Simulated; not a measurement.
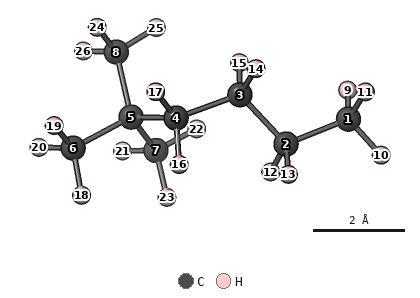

**Figure 1.** The input geometry (ball-and-stick view, seen at a tilt; atoms are numbered from 1 in the order of the input). Bond lengths as drawn: C–C 1.52 to 1.54 Å and C–H 1.09 to 1.10 Å.

# Molecular dynamics, with input and output: C$_{8}$H$_{18}$ (part 1 of 3)

System: C$_{8}$H$_{18}$, SMILES CCCCC(C)(C)C.
Method: CAM-B3LYP/6-31G, RKS, dispersion D3(BJ).

The geometry comes from this level: PBE0-D4/def2-TZVP. Figures and captions count atoms from 1; the log counts them from 0 in places.

**The program's output**
```
Functional definition: CAM-B3LYP
  name "CAM-B3LYP"
  parameter alpha = 0.19
  parameter beta = 0.46
  parameter omega = 0.33/bohr
  parameter ac = 0.81
  exchange = (1 - alpha - beta)*b88_x + beta*b88_x_sr(omega) + alpha*exact_x + beta*exact_x_lr(omega)
  correlation = (1 - ac)*vwn5_c + ac*lyp_c
1710 factors; integrals over basis functions are off by at most 1.4e-4 eV
692 factors; integrals over basis functions are off by at most 3.2e-7 eV
mean field evaluation 1: about -8574.7329 eV, gradient 5.8e1 eV
mean field evaluation 2: about -8576.8264 eV, gradient 5.0e1 eV
mean field evaluation 4: about -8583.0205 eV, gradient 1.4e0 eV
mean field evaluation 8: about -8583.0069 eV, gradient 1.7e-2 eV
mean field -8583.00688750 eV, -315.4196853445 hartree, gradient 2.7e-5 eV, S^2 0.000000; 0 other end points of the search recorded, 0 dependent functions left out
the calculation of the forces begins
reference -8583.00701825 eV, -315.4196901497 hartree; 33, 33 occupied and 75, 75 virtual orbitals, 1710 factors
md step     0: t =     0.00 fs  T =  1000.0 K  F+E_penalty+E_count = -8583.49831215 eV  E_kin = 3.102240 eV  conserved = -8580.39607218 eV  (23 SCF iters)
these checks for a lower state are left out or cut short: starts, cluster_reference, orbital_swaps, neighbouring_geometries, increment
1710 factors; integrals over basis functions are off by at most 1.5e-4 eV
692 factors; integrals over basis functions are off by at most 3.2e-7 eV
mean field evaluation 16: about -8582.7243 eV, gradient 5.9e-2 eV
mean field -8582.70659083 eV, -315.4086496457 hartree, gradient 8.5e-5 eV, S^2 0.000000; 0 other end points of the search recorded, 0 dependent functions left out
the calculation of the forces begins
reference -8582.70672249 eV, -315.4086544838 hartree; 33, 33 occupied and 75, 75 virtual orbitals, 1710 factors
md step     1: t =     1.00 fs  T =   909.1 K  F+E_penalty+E_count = -8583.19803780 eV  E_kin = 2.820370 eV  conserved = -8580.37766746 eV  (23 SCF iters, 3 dispersion substeps)
[... from here on the SCF iterations and repeated set-up lines of each step are left out, up to the last step ...]
md step     2: t =     2.00 fs  T =   710.8 K  F+E_penalty+E_count = -8582.55377715 eV  E_kin = 2.205061 eV  conserved = -8580.34871605 eV  (25 SCF iters, 3 dispersion substeps)
md step     3: t =     3.00 fs  T =   533.7 K  F+E_penalty+E_count = -8581.99329743 eV  E_kin = 1.655609 eV  conserved = -8580.33768855 eV  (25 SCF iters, 3 dispersion substeps)
md step     4: t =     4.00 fs  T =   437.8 K  F+E_penalty+E_count = -8581.70071137 eV  E_kin = 1.358205 eV  conserved = -8580.34250616 eV  (25 SCF iters, 3 dispersion substeps)
md step     5: t =     5.00 fs  T =   405.5 K  F+E_penalty+E_count = -8581.60994899 eV  E_kin = 1.257893 eV  conserved = -8580.35205590 eV  (26 SCF iters, 3 dispersion substeps)
md step     6: t =     6.00 fs  T =   388.6 K  F+E_penalty+E_count = -8581.56781891 eV  E_kin = 1.205573 eV  conserved = -8580.36224604 eV  (25 SCF iters, 3 dispersion substeps)
md step     7: t =     7.00 fs  T =   350.8 K  F+E_penalty+E_count = -8581.44469339 eV  E_kin = 1.088133 eV  conserved = -8580.35656085 eV  (25 SCF iters, 3 dispersion substeps)
md step     8: t =     8.00 fs  T =   338.6 K  F+E_penalty+E_count = -8581.37825120 eV  E_kin = 1.050466 eV  conserved = -8580.32778494 eV  (25 SCF iters, 3 dispersion substeps)
md step     9: t =     9.00 fs  T =   459.0 K  F+E_penalty+E_count = -8581.76265694 eV  E_kin = 1.423794 eV  conserved = -8580.33886274 eV  (25 SCF iters, 3 dispersion substeps)
md step    10: t =    10.00 fs  T =   657.9 K  F+E_penalty+E_count = -8582.42532473 eV  E_kin = 2.040999 eV  conserved = -8580.38432551 eV  (23 SCF iters, 3 dispersion substeps)
md step    11: t =    11.00 fs  T =   750.6 K  F+E_penalty+E_count = -8582.71950361 eV  E_kin = 2.328478 eV  conserved = -8580.39102595 eV  (23 SCF iters, 3 dispersion substeps)
md step    12: t =    12.00 fs  T =   686.5 K  F+E_penalty+E_count = -8582.49620343 eV  E_kin = 2.129755 eV  conserved = -8580.36644843 eV  (23 SCF iters, 3 dispersion substeps)
md step    13: t =    13.00 fs  T =   565.0 K  F+E_penalty+E_count = -8582.09688893 eV  E_kin = 1.752916 eV  conserved = -8580.34397253 eV  (23 SCF iters, 3 dispersion substeps)
md step    14: t =    14.00 fs  T =   488.2 K  F+E_penalty+E_count = -8581.85656931 eV  E_kin = 1.514387 eV  conserved = -8580.34218212 eV  (23 SCF iters, 3 dispersion substeps)
md step    15: t =    15.00 fs  T =   473.8 K  F+E_penalty+E_count = -8581.81982143 eV  E_kin = 1.469988 eV  conserved = -8580.34983338 eV  (23 SCF iters, 3 dispersion substeps)
md step    16: t =    16.00 fs  T =   486.3 K  F+E_penalty+E_count = -8581.86719724 eV  E_kin = 1.508660 eV  conserved = -8580.35853709 eV  (23 SCF iters, 3 dispersion substeps)
md step    17: t =    17.00 fs  T =   482.0 K  F+E_penalty+E_count = -8581.85975370 eV  E_kin = 1.495224 eV  conserved = -8580.36452953 eV  (23 SCF iters, 3 dispersion substeps)
md step    18: t =    18.00 fs  T =   442.9 K  F+E_penalty+E_count = -8581.72957585 eV  E_kin = 1.374063 eV  conserved = -8580.35551311 eV  (23 SCF iters, 3 dispersion substeps)
md step    19: t =    19.00 fs  T =   423.0 K  F+E_penalty+E_count = -8581.64584023 eV  E_kin = 1.312391 eV  conserved = -8580.33344928 eV  (24 SCF iters, 3 dispersion substeps)
md step    20: t =    20.00 fs  T =   507.4 K  F+E_penalty+E_count = -8581.91736357 eV  E_kin = 1.573951 eV  conserved = -8580.34341252 eV  (23 SCF iters, 3 dispersion substeps)
md step    21: t =    21.00 fs  T =   646.8 K  F+E_penalty+E_count = -8582.38777461 eV  E_kin = 2.006613 eV  conserved = -8580.38116176 eV  (23 SCF iters, 3 dispersion substeps)
md step    22: t =    22.00 fs  T =   691.9 K  F+E_penalty+E_count = -8582.52978669 eV  E_kin = 2.146293 eV  conserved = -8580.38349388 eV  (23 SCF iters, 3 dispersion substeps)
md step    23: t =    23.00 fs  T =   616.2 K  F+E_penalty+E_count = -8582.27074693 eV  E_kin = 1.911529 eV  conserved = -8580.35921817 eV  (23 SCF iters, 3 dispersion substeps)
md step    24: t =    24.00 fs  T =   514.8 K  F+E_penalty+E_count = -8581.94177030 eV  E_kin = 1.597008 eV  conserved = -8580.34476247 eV  (23 SCF iters, 3 dispersion substeps)
md step    25: t =    25.00 fs  T =   458.9 K  F+E_penalty+E_count = -8581.76873457 eV  E_kin = 1.423606 eV  conserved = -8580.34512845 eV  (23 SCF iters, 3 dispersion substeps)
md step    26: t =    26.00 fs  T =   453.1 K  F+E_penalty+E_count = -8581.75604591 eV  E_kin = 1.405473 eV  conserved = -8580.35057321 eV  (23 SCF iters, 3 dispersion substeps)
md step    27: t =    27.00 fs  T =   467.8 K  F+E_penalty+E_count = -8581.81106238 eV  E_kin = 1.451208 eV  conserved = -8580.35985460 eV  (23 SCF iters, 3 dispersion substeps)
md step    28: t =    28.00 fs  T =   460.6 K  F+E_penalty+E_count = -8581.79521732 eV  E_kin = 1.428743 eV  conserved = -8580.36647439 eV  (23 SCF iters, 3 dispersion substeps)
md step    29: t =    29.00 fs  T =   415.0 K  F+E_penalty+E_count = -8581.64219271 eV  E_kin = 1.287535 eV  conserved = -8580.35465736 eV  (23 SCF iters, 3 dispersion substeps)
these checks for a lower state are left out or cut short: starts, cluster_reference, orbital_swaps, neighbouring_geometries, increment
1710 factors; integrals over basis functions are off by at most 1.5e-4 eV
692 factors; integrals over basis functions are off by at most 3.2e-7 eV
mean field evaluation 192: about -8581.0559 eV, gradient 3.1e0 eV
mean field -8581.07552991 eV, -315.3487092621 hartree, gradient 4.7e-5 eV, S^2 0.000000; 0 other end points of the search recorded, 0 dependent functions left out
the calculation of the forces begins
reference -8581.07566069 eV, -315.3487140683 hartree; 33, 33 occupied and 75, 75 virtual orbitals, 1710 factors
1710 factors; integrals over basis functions are off by at most 1.5e-4 eV
692 factors; integrals over basis functions are off by at most 3.2e-7 eV
mean field -8581.07552991 eV, -315.3487092621 hartree, gradient 4.7e-5 eV, S^2 0.000000; 1 other end points of the search recorded, 0 dependent functions left out
the calculation of the forces begins
reference -8581.07566069 eV, -315.3487140683 hartree; 33, 33 occupied and 75, 75 virtual orbitals, 1710 factors
md step    30: t =    30.00 fs  T =   397.6 K  F+E_penalty+E_count = -8581.56527970 eV  E_kin = 1.233332 eV  conserved = -8580.33194799 eV  (24 SCF iters, 3 dispersion substeps)
```

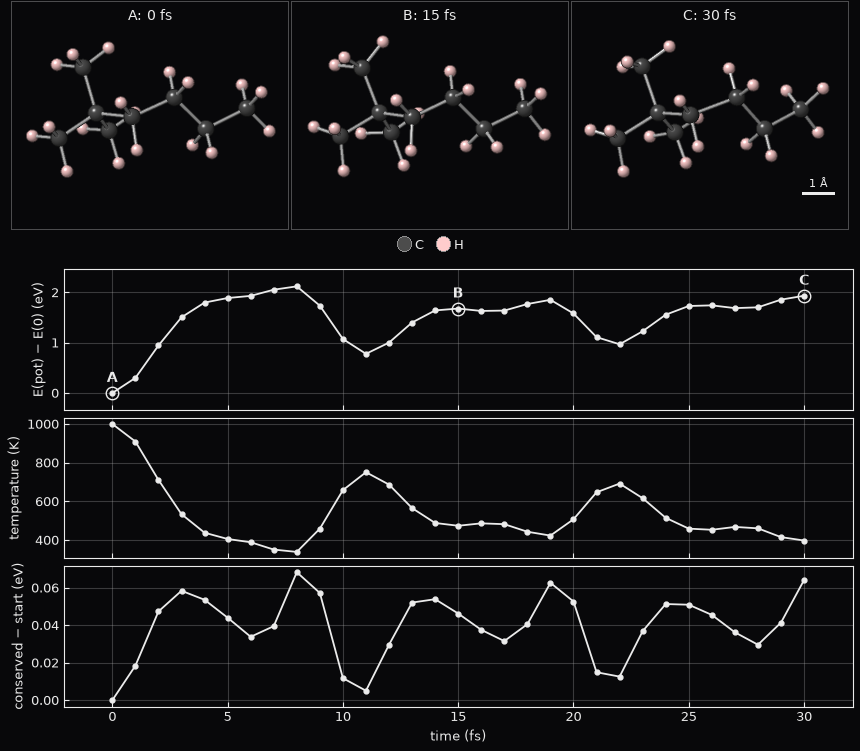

**Figure 2.** Frames of the molecular dynamics (ball-and-stick, seen at a tilt) above the curves, on which the letters mark them. The trajectory kept here has 31 frames over 30 fs. The temperature starts at 1000 K, ranges from 339 to 1000 K and averages 496 K over the second half. The potential energy ends 1.933 eV above its first value. The conserved quantity stays within 0.068 eV. After an unweighted best fit of the last frame on the first, the root-mean-square displacement is 0.31 Å, and H11 has moved furthest (0.54 Å).

```
Total energy: -8581.56541049 eV, -315.3667120414 hartree
Atom 0 at    -0.070105    -1.771959    -2.797155 Å, force    -1.158340    -1.875389     0.831850 eV/Å
Atom 1 at    -0.832265    -1.125870    -1.640606 Å, force     1.251845     2.156599    -0.279837 eV/Å
Atom 2 at    -0.345629    -1.516576    -0.233923 Å, force     0.756383     1.052784     1.057083 eV/Å
Atom 3 at    -0.701582    -0.414062     0.877480 Å, force    -0.445038    -2.406827    -0.899165 eV/Å
Atom 4 at     0.167008     0.807749     1.013219 Å, force     2.663377     2.317159    -1.364899 eV/Å
Atom 5 at    -0.491904     1.862531     1.985670 Å, force    -1.251087    -2.660473    -0.913746 eV/Å
Atom 6 at     0.451621     1.600699    -0.445958 Å, force    -0.348368    -0.050263     2.515379 eV/Å
Atom 7 at     1.571704     0.467231     1.675779 Å, force    -5.490995    -3.903313    -0.398678 eV/Å
Atom 8 at     0.899477    -1.408878    -2.717296 Å, force     2.235697     0.659395     0.020640 eV/Å
Atom 9 at    -0.444997    -1.453384    -3.733275 Å, force    -0.630654     0.322520    -1.206392 eV/Å
Atom 10 at     0.027728    -2.882131    -2.826714 Å, force    -0.464911     0.542002     0.305438 eV/Å
Atom 11 at    -0.608952    -0.010762    -1.870934 Å, force    -0.416064    -1.614055     0.916362 eV/Å
Atom 12 at    -1.913169    -1.133138    -1.679437 Å, force    -0.512083    -0.702546    -0.159628 eV/Å
Atom 13 at    -0.645238    -2.545566     0.020854 Å, force    -0.629773     0.405709     0.169220 eV/Å
Atom 14 at     0.726679    -1.579162    -0.089665 Å, force     0.792915    -0.108570    -1.055670 eV/Å
Atom 15 at    -1.649242    -0.125486     0.521007 Å, force    -1.814433     0.877719     0.144668 eV/Å
Atom 16 at    -0.852105    -0.962750     1.834857 Å, force     0.249795     0.623806    -0.259179 eV/Å
Atom 17 at    -1.282746     2.383831     1.465615 Å, force    -0.518120     0.198400     0.042642 eV/Å
Atom 18 at    -0.878948     1.315155     2.865773 Å, force    -0.323756     0.088707    -0.406724 eV/Å
Atom 19 at     0.158567     2.549882     2.409291 Å, force     1.792757     1.559196     0.326971 eV/Å
Atom 20 at     0.902477     2.578176    -0.314735 Å, force     0.151259     0.428260     0.952515 eV/Å
Atom 21 at     1.064071     1.223340    -1.229486 Å, force     0.700706    -1.583329    -0.280456 eV/Å
Atom 22 at    -0.481720     1.811772    -0.888002 Å, force    -1.538700     0.194991    -0.563782 eV/Å
Atom 23 at     1.192941     0.163248     2.651743 Å, force     0.925477     0.033047     0.658872 eV/Å
Atom 24 at     1.936581    -0.429792     1.200204 Å, force     0.946067     0.036615    -0.256584 eV/Å
Atom 25 at     2.113405     1.295232     1.676198 Å, force     3.076043     3.407857     0.103099 eV/Å
Dipole moment:    -0.007743     0.059730    -0.003933 e Å
```

**Trajectory as extended XYZ (Å, eV, eV/Å), 18 of the 31 frames kept, from step=0 to step=30**
```
26
Properties=species:S:1:pos:R:3:forces:R:3 step=0 time_fs=0.0 energy=-8583.49831 temperature=1000.0
C    -0.2367   -2.0538   -2.7642    0.0862  -0.1571  -0.1809
C    -0.7887   -1.0993   -1.7205   -0.1954   0.1860  -0.0812
C    -0.1726   -1.3105   -0.3444    0.2022  -0.1743   0.0957
C    -0.6811   -0.3452    0.7287   -0.2382  -0.0870   0.0905
C     0.1938    0.8819    1.0354    0.0183  -0.0059  -0.0144
C    -0.5675    1.7702    2.0159   -0.1524   0.1866   0.2066
C     0.4979    1.6841   -0.2264    0.0638   0.1407  -0.2476
C     1.5050    0.4464    1.6853    0.2631  -0.0932   0.1260
H     0.8416   -1.9192   -2.8894    0.0744   0.0139  -0.0063
H    -0.7052   -1.9011   -3.7392   -0.0294   0.0090  -0.0616
H    -0.4046   -3.0951   -2.4740   -0.0150  -0.0675   0.0217
H    -0.6285   -0.0668   -2.0455    0.0132   0.0691  -0.0203
H    -1.8750   -1.2248   -1.6434   -0.0797  -0.0066   0.0055
H    -0.3791   -2.3408   -0.0349   -0.0206  -0.0823   0.0194
H     0.9186   -1.2477   -0.4262    0.0719   0.0133  -0.0104
H    -1.6796    0.0067    0.4408   -0.0725   0.0301  -0.0275
H    -0.8182   -0.8842    1.6726   -0.0097  -0.0423   0.0718
H    -1.5048    2.1248    1.5779   -0.0599   0.0233  -0.0310
H    -0.8108    1.2247    2.9324   -0.0127  -0.0340   0.0556
H     0.0255    2.6459    2.2947    0.0368   0.0510   0.0144
H     1.0836    2.5744    0.0197    0.0340   0.0585   0.0162
H     1.0757    1.1000   -0.9469    0.0296  -0.0336  -0.0417
H    -0.4217    2.0148   -0.7171   -0.0610   0.0160  -0.0314
H     1.3178   -0.1073    2.6099   -0.0149  -0.0341   0.0563
H     2.0948   -0.1939    1.0250    0.0312  -0.0390  -0.0435
H     2.1198    1.3159    1.9340    0.0368   0.0593   0.0181
26
Properties=species:S:1:pos:R:3:forces:R:3 step=2 time_fs=2.0 energy=-8582.55378 temperature=710.8
C    -0.2166   -2.0376   -2.7667    0.7125   0.8684  -1.5799
C    -0.7831   -1.0856   -1.7057   -0.9508  -2.7040   0.1334
C    -0.2032   -1.3219   -0.3316    1.6527   0.6285   0.4252
C    -0.6737   -0.3307    0.7385   -2.0400  -1.1303  -0.9783
C     0.1591    0.8753    1.0315    2.8832   0.4826  -1.0701
C    -0.5335    1.7531    1.9808   -1.0053   2.0888   1.7028
C     0.4841    1.6787   -0.2193    0.0399   0.3189  -2.3710
C     1.5170    0.4416    1.6985    0.0040   2.2497  -0.2850
H     0.9200   -1.9495   -2.9528   -1.6951   0.1100   0.4236
H    -0.7415   -1.8686   -3.7579    0.6864  -0.1184   0.9288
H    -0.4149   -3.0578   -2.4989   -0.0445  -0.7751   0.2621
H    -0.7412   -0.1085   -2.0198    0.8007   2.6970  -0.6724
H    -1.8900   -1.2295   -1.6587    0.4511  -0.3537   0.1239
H    -0.3363   -2.3532   -0.0255   -0.6693  -0.3598   0.1362
H     0.9002   -1.2588   -0.3069   -0.0611   0.0909  -0.6903
H    -1.7226   -0.0595    0.4155    0.7709   0.1470   0.6842
H    -0.7459   -0.8907    1.6540   -0.3870  -0.2329   0.7888
H    -1.4769    2.1307    1.5309    0.3067  -0.1493   0.4765
H    -0.7376    1.1679    2.8739   -0.5540   0.0062   0.3715
H     0.0484    2.6581    2.3679   -0.4564  -1.1130  -0.8819
H     1.1012    2.5762   -0.0746   -0.3228   0.0564   0.6924
H     1.1266    1.1284   -0.9637   -0.8741  -0.0212   0.5497
H    -0.4613    2.0229   -0.7565    1.0482  -0.4712   0.5847
H     1.2464   -0.0963    2.6031    0.3974   0.0616   0.4965
H     2.0632   -0.2424    1.0413    0.3249   0.3392   0.1160
H     2.1119    1.4658    1.9246   -1.0183  -2.7165  -0.3677
```

The run behind this (26 atoms in its input) took 7.6 min on one thread of Arm Neoverse V1. The command was `dft run run.yaml --threads 1 --pin off --max-ram 2610MiB --events-out events.jsonl --progress --plain --runs-dir runs`. The host was shared, so the time is rough. The program was a development build.
